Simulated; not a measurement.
**C5O5W (charge +1): geometry relaxation**

The run: geometry relaxation of C5O5W, charge +1, multiplicity 2. Method and program: UKS PBE0-D4/def2-SVP.

Figures and captions count atoms from 1; the log counts them from 0 in places.

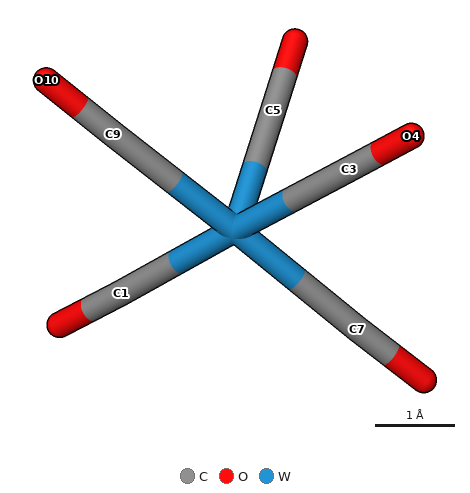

**Figure 1.** The structure as given in the input (stick view, seen at a tilt; atoms are numbered from 1 in the order of the input). Sticks mark near contacts. Bond lengths as drawn: C–O 1.13 Å and C–W 1.99 to 2.11 Å.

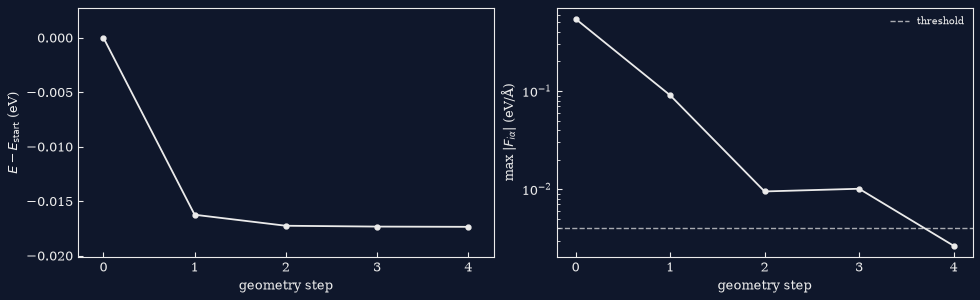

**Figure 2.** Progress of the relaxation, step by step (the first geometry is step 0 here and step 1 in the log).

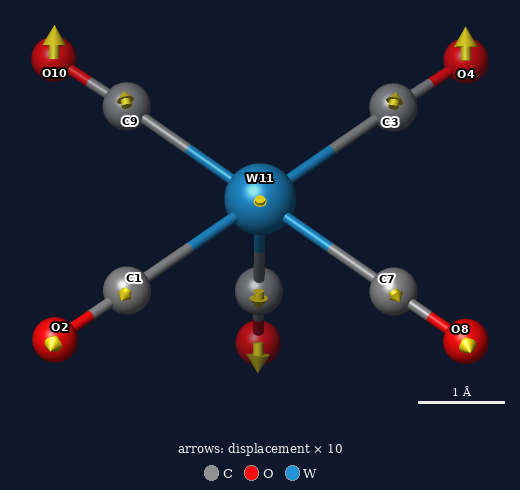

**Figure 3.** The starting structure with the displacements as yellow arrows, magnified 10 times (ball-and-stick view, seen at a tilt). The two geometries are laid on each other by the best rigid fit. The energy falls by 0.017 eV in 4 geometry steps. Largest force component: 0.54 eV/Å at the start, 0.0027 eV/Å at the end. The largest moves after the best rigid fit, 0.040 Å, are those of O4 and O10. Largest moves by element: O 0.040 Å, C 0.024 Å, W 0.012 Å. Among the contacts that change: C3–W11 2.088 → 2.104 Å, C1–W11 2.105 → 2.119 Å, C5–W11 1.986 → 1.994 Å, C1–O2 1.125 → 1.130 Å. (Atoms are counted from 1 in the order of the input.)

The input and output of the run follow.

## Input file
```yaml
crystal:
  periodic: [false, false, false]
  atoms:
    - { symbol: C, position_ang: [-0.92544466, -0.79791445, 1.78330805] }
    - { symbol: O, position_ang: [-1.48374606, -1.03933622, 2.72971121] }
    - { symbol: C, position_ang: [1.16178484, 0.16447366, -1.72357885] }
    - { symbol: O, position_ang: [1.69461864, 0.43508152, -2.67819334] }
    - { symbol: C, position_ang: [-0.64025078, 1.53406749, -0.13401818] }
    - { symbol: O, position_ang: [-1.06771793, 2.57847793, -0.22649826] }
    - { symbol: C, position_ang: [-1.2558963, -1.20441707, -1.28151821] }
    - { symbol: O, position_ang: [-1.99317829, -1.66599156, -1.99498042] }
    - { symbol: C, position_ang: [1.49217536, 0.57089036, 1.34097447] }
    - { symbol: O, position_ang: [2.20543925, 1.06344972, 2.06004872] }
    - { symbol: W, position_ang: [0.11904594, -0.2935914, 0.02661481] }
magnetization:
  spin_polarized: true
  initial_magnetization: 1
total_charge: 1
basis:
  gaussian: { orbitals: def2-SVP }
hamiltonian:
  xc: pbe0
  dispersion: d4
relax:
  f_tol: 0.004
  max_steps: 80
```

Command:
```bash
dft run input.yaml --threads 8 --pin off --max-ram 22528MiB --backend cpu --events-out ev --progress --plain --runs-dir out
```

## What the program printed
```
The last accepted step is kept in [file] (removed where the run ends without a failure and the disk answers)
Engine: dft, x86_64-unknown-linux-gnu
Functional definition: PBE0
  parameter a = 0.25
  parameter kappa = 0.804
  parameter beta = 0.06672455060314922
  exchange = (1 - a)*pbe_x(kappa = kappa, mu = beta*pi^2/3) + a*exact_x
  correlation = pbe_c(beta = beta)
1867 factors; integrals over basis functions are off by at most 2.5e-4 eV
mean field evaluation 1: about -17200.8938 eV, gradient 5.1e1 eV
mean field evaluation 2: about -17159.2085 eV, gradient 1.2e2 eV
mean field evaluation 4: about -17209.8404 eV, gradient 9.1e0 eV
mean field evaluation 8: about -17210.3795 eV, gradient 3.2e-1 eV
mean field evaluation 16: about -17210.3803 eV, gradient 5.1e-3 eV
mean field evaluation 32: about -17210.3803 eV, gradient 9.4e-5 eV
mean field -17210.38032665 eV, -632.4698113894 hartree, gradient 9.8e-6 eV, S^2 0.754469; 4 other end points of the search recorded, 0 dependent functions left out
the calculation of the forces begins
reference -17210.38036111 eV, -632.4698126559 hartree; 42, 41 occupied and 130, 131 virtual orbitals, 1867 factors
relax step   1: F+E_penalty+E_count = -17210.71555146 eV  Δ(F+E_penalty+E_count) = +0.000e0 eV  max|allowed force component| = 5.434e-1 eV/Å  Δτ_max = 0.0000 Å  (102 SCF iters, accepted)
these checks for a lower state are left out or cut short: starts, cluster_reference, orbital_swaps, neighbouring_geometries, increment
1867 factors; integrals over basis functions are off by at most 2.6e-4 eV
mean field -17210.40022662 eV, -632.4705427000 hartree, gradient 1.3e-5 eV, S^2 0.754610; 0 other end points of the search recorded, 0 dependent functions left out
the calculation of the forces begins
reference -17210.40026073 eV, -632.4705439535 hartree; 42, 41 occupied and 130, 131 virtual orbitals, 1867 factors
relax step   2: F+E_penalty+E_count = -17210.73178897 eV  Δ(F+E_penalty+E_count) = -1.624e-2 eV  max|allowed force component| = 9.066e-2 eV/Å  Δτ_max = 0.0339 Å  (56 SCF iters, accepted)
these checks for a lower state are left out or cut short: starts, cluster_reference, orbital_swaps, neighbouring_geometries, increment
1867 factors; integrals over basis functions are off by at most 2.6e-4 eV
mean field evaluation 64: about -17210.4007 eV, gradient 7.3e-4 eV
mean field -17210.40066073 eV, -632.4705586533 hartree, gradient 1.0e-5 eV, S^2 0.754603; 0 other end points of the search recorded, 0 dependent functions left out
the calculation of the forces begins
reference -17210.40069491 eV, -632.4705599092 hartree; 42, 41 occupied and 130, 131 virtual orbitals, 1867 factors
relax step   3: F+E_penalty+E_count = -17210.73279948 eV  Δ(F+E_penalty+E_count) = -1.011e-3 eV  max|allowed force component| = 9.489e-3 eV/Å  Δτ_max = 0.0059 Å  (60 SCF iters, accepted)
these checks for a lower state are left out or cut short: starts, cluster_reference, orbital_swaps, neighbouring_geometries, increment
1867 factors; integrals over basis functions are off by at most 2.6e-4 eV
mean field -17210.40079156 eV, -632.4705634611 hartree, gradient 1.4e-5 eV, S^2 0.754611; 0 other end points of the search recorded, 0 dependent functions left out
the calculation of the forces begins
reference -17210.40082573 eV, -632.4705647170 hartree; 42, 41 occupied and 130, 131 virtual orbitals, 1867 factors
relax step   4: F+E_penalty+E_count = -17210.73287587 eV  Δ(F+E_penalty+E_count) = -7.639e-5 eV  max|allowed force component| = 1.011e-2 eV/Å  Δτ_max = 0.0052 Å  (51 SCF iters, accepted)
these checks for a lower state are left out or cut short: starts, cluster_reference, orbital_swaps, neighbouring_geometries, increment
1867 factors; integrals over basis functions are off by at most 2.6e-4 eV
mean field -17210.40088938 eV, -632.4705670559 hartree, gradient 1.4e-5 eV, S^2 0.754619; 0 other end points of the search recorded, 0 dependent functions left out
the calculation of the forces begins
reference -17210.40092355 eV, -632.4705683118 hartree; 42, 41 occupied and 130, 131 virtual orbitals, 1867 factors
relax step   5: F+E_penalty+E_count = -17210.73289840 eV  Δ(F+E_penalty+E_count) = -2.253e-5 eV  max|allowed force component| = 2.656e-3 eV/Å  Δτ_max = 0.0047 Å  (47 SCF iters, accepted)
1867 factors; integrals over basis functions are off by at most 2.6e-4 eV
mean field evaluation 96: about -17210.4001 eV, gradient 3.3e-1 eV
mean field evaluation 128: about -17210.3174 eV, gradient 5.4e-1 eV
mean field -17210.40088938 eV, -632.4705670559 hartree, gradient 1.4e-5 eV, S^2 0.754619; 5 other end points of the search recorded, 0 dependent functions left out
the calculation of the forces begins
reference -17210.40092355 eV, -632.4705683118 hartree; 42, 41 occupied and 130, 131 virtual orbitals, 1867 factors
Total energy: -17210.73293258 eV, -632.4827694185 hartree
Atom 0 at    -0.937713    -0.799852     1.791831 Å, force     0.000612    -0.000543    -0.000198 eV/Å
Atom 1 at    -1.499191    -1.052947     2.738857 Å, force    -0.000377    -0.000053     0.000819 eV/Å
Atom 2 at     1.180502     0.169365    -1.729958 Å, force    -0.000424    -0.001300     0.000296 eV/Å
Atom 3 at     1.734159     0.429007    -2.681031 Å, force     0.000287     0.000190     0.000386 eV/Å
Atom 4 at    -0.659620     1.547448    -0.133631 Å, force    -0.000448     0.002656    -0.000304 eV/Å
Atom 5 at    -1.102005     2.590735    -0.224317 Å, force    -0.000617    -0.000305     0.000106 eV/Å
Atom 6 at    -1.269578    -1.208160    -1.286513 Å, force     0.000641    -0.000479     0.000183 eV/Å
Atom 7 at    -2.009736    -1.681092    -1.996919 Å, force    -0.000534    -0.000257    -0.000668 eV/Å
Atom 8 at     1.511664     0.576794     1.341764 Å, force    -0.000448    -0.001311     0.000132 eV/Å
Atom 9 at     2.244852     1.057314     2.055924 Å, force     0.000197     0.000072    -0.000463 eV/Å
Atom 10 at     0.113497    -0.283420     0.025864 Å, force     0.001112     0.001330    -0.000289 eV/Å
Dipole moment:     0.097374    -0.315035     0.031291 e Å
```

## Trajectory as extended XYZ (Å, eV, eV/Å), 5 frames, from step=1 to step=5
```
11
Properties=species:S:1:pos:R:3:forces:R:3 step=1 energy=-17210.71555
C    -0.9254   -0.7979    1.7833    0.1865   0.0673  -0.3259
O    -1.4837   -1.0393    2.7297   -0.3252  -0.1429   0.5434
C     1.1618    0.1645   -1.7236   -0.1424  -0.0869   0.3076
O     1.6946    0.4351   -2.6782    0.3091   0.1446  -0.5366
C    -0.6403    1.5341   -0.1340    0.1398  -0.3574   0.0327
O    -1.0677    2.5785   -0.2265   -0.2336   0.5432  -0.0470
C    -1.2559   -1.2044   -1.2815    0.2488   0.1438   0.2509
O    -1.9932   -1.6660   -1.9950   -0.4277  -0.2690  -0.4075
C     1.4922    0.5709    1.3410   -0.2014  -0.1590  -0.2381
O     2.2054    1.0635    2.0600    0.4105   0.2693   0.4041
W     0.1190   -0.2936    0.0266    0.0356  -0.1528   0.0163
11
Properties=species:S:1:pos:R:3:forces:R:3 step=2 energy=-17210.73179
C    -0.9396   -0.8048    1.7957    0.0007   0.0128   0.0166
O    -1.5023   -1.0527    2.7441    0.0441   0.0123  -0.0805
C     1.1822    0.1694   -1.7336   -0.0080   0.0164  -0.0345
O     1.7268    0.4361   -2.6888   -0.0356  -0.0304   0.0907
C    -0.6540    1.5452   -0.1339    0.0142   0.0103  -0.0030
O    -1.0895    2.5916   -0.2258    0.0026  -0.0359   0.0045
C    -1.2721   -1.2139   -1.2885   -0.0032   0.0081  -0.0190
O    -2.0139   -1.6821   -2.0012    0.0596   0.0314   0.0634
C     1.5140    0.5778    1.3448   -0.0012   0.0247   0.0301
O     2.2390    1.0664    2.0630   -0.0529  -0.0517  -0.0702
W     0.1164   -0.2877    0.0261   -0.0203   0.0020   0.0020
11
Properties=species:S:1:pos:R:3:forces:R:3 step=3 energy=-17210.73280
C    -0.9369   -0.8019    1.7929    0.0026   0.0050  -0.0065
O    -1.4990   -1.0519    2.7404    0.0002  -0.0032   0.0001
C     1.1789    0.1688   -1.7306   -0.0041   0.0050  -0.0073
O     1.7269    0.4329   -2.6838    0.0037  -0.0052   0.0071
C    -0.6550    1.5454   -0.1339    0.0039   0.0095  -0.0017
O    -1.0924    2.5908   -0.2254   -0.0053  -0.0050   0.0012
C    -1.2690   -1.2104   -1.2872    0.0037   0.0065   0.0042
O    -2.0100   -1.6805   -1.9986    0.0003  -0.0031   0.0007
C     1.5102    0.5765    1.3429   -0.0026   0.0069   0.0063
O     2.2382    1.0620    2.0591    0.0022  -0.0069  -0.0061
W     0.1150   -0.2864    0.0261   -0.0046  -0.0095   0.0019
11
Properties=species:S:1:pos:R:3:forces:R:3 step=4 energy=-17210.73288
C    -0.9376   -0.8010    1.7919    0.0023   0.0039  -0.0013
O    -1.4994   -1.0531    2.7389   -0.0018  -0.0026   0.0026
C     1.1797    0.1692   -1.7300   -0.0001   0.0037  -0.0042
O     1.7312    0.4309   -2.6818    0.0024  -0.0023   0.0008
C    -0.6575    1.5469   -0.1338    0.0008   0.0084  -0.0012
O    -1.0974    2.5912   -0.2249   -0.0023  -0.0040   0.0008
C    -1.2694   -1.2093   -1.2863    0.0024   0.0040  -0.0002
O    -2.0100   -1.6813   -1.9968   -0.0022  -0.0031  -0.0014
C     1.5109    0.5767    1.3420    0.0006   0.0046   0.0032
O     2.2421    1.0594    2.0567    0.0023  -0.0024  -0.0007
W     0.1141   -0.2844    0.0259   -0.0045  -0.0101   0.0017
11
Properties=species:S:1:pos:R:3:forces:R:3 step=5 energy=-17210.73290
C    -0.9377   -0.7999    1.7918    0.0006  -0.0005  -0.0002
O    -1.4992   -1.0529    2.7389   -0.0004  -0.0001   0.0008
C     1.1805    0.1694   -1.7300   -0.0004  -0.0013   0.0003
O     1.7342    0.4290   -2.6810    0.0003   0.0002   0.0004
C    -0.6596    1.5474   -0.1336   -0.0004   0.0027  -0.0003
O    -1.1020    2.5907   -0.2243   -0.0006  -0.0003   0.0001
C    -1.2696   -1.2082   -1.2865    0.0006  -0.0005   0.0002
O    -2.0097   -1.6811   -1.9969   -0.0005  -0.0003  -0.0007
C     1.5117    0.5768    1.3418   -0.0004  -0.0013   0.0001
O     2.2449    1.0573    2.0559    0.0002   0.0001  -0.0005
W     0.1135   -0.2834    0.0259    0.0011   0.0013  -0.0003
```

## Summary

```json
{"quantity": "outcome", "value": "converged"}
{"quantity": "total energy", "value": "−17210.7329 eV"}
{"quantity": "mean-field energy", "value": "−17210.4009 eV"}
{"quantity": "⟨S²⟩", "value": "0.755"}
{"quantity": "SCF solution under orbital rotations", "value": "stable"}
{"quantity": "largest force (length of the vector) at the end", "value": "0.003 eV/Å"}
{"quantity": "hardware", "value": "8 threads of Intel Xeon @ 2.50GHz (Skylake/Cascade Lake), 189 GiB of memory available, shared host"}
{"quantity": "wall time", "value": "77 s (CPU time 8.1 min)"}
{"quantity": "peak memory", "value": "0.97 GiB"}
```
